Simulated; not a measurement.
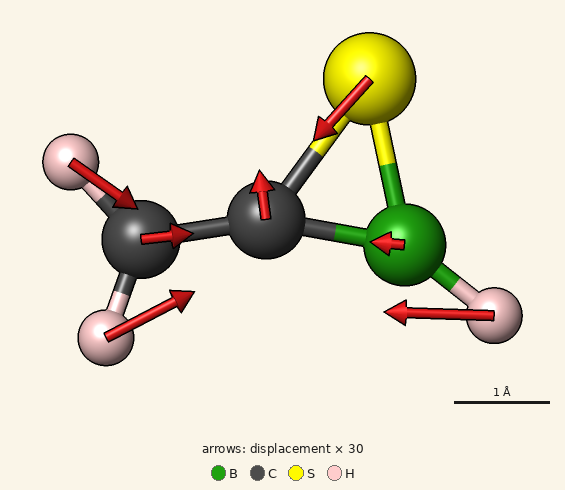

This is a relaxation of C₂H₃BS. The starting structure is drawn; red arrows show the displacements, 30 times their true length. The two geometries are superimposed by the best rigid fit.

The picture is a ball-and-stick view, seen face on.



The calculation used RKS PBE0-D4/def2-TZVP. (force threshold 0.005 eV/Å; at most 200 steps)

Question: Describe the change and its energy.

Answer: The energy falls by 1.06 kcal/mol in 6 geometry steps. The largest force component goes from 0.69 to 0.0029 eV/Å. The atom that moves furthest after the best rigid fit is an H atom (0.039 Å). Largest moves by element: H 0.039 Å, S 0.030 Å, C 0.019 Å, B 0.013 Å. Among the contacts that change: C–S 1.850 → 1.808 Å, B–S 1.787 → 1.766 Å, B–H 1.202 → 1.181 Å, C–C 1.341 → 1.322 Å. Cost: 13 s on 2 threads of Intel Xeon 6975P-C, on a shared host.
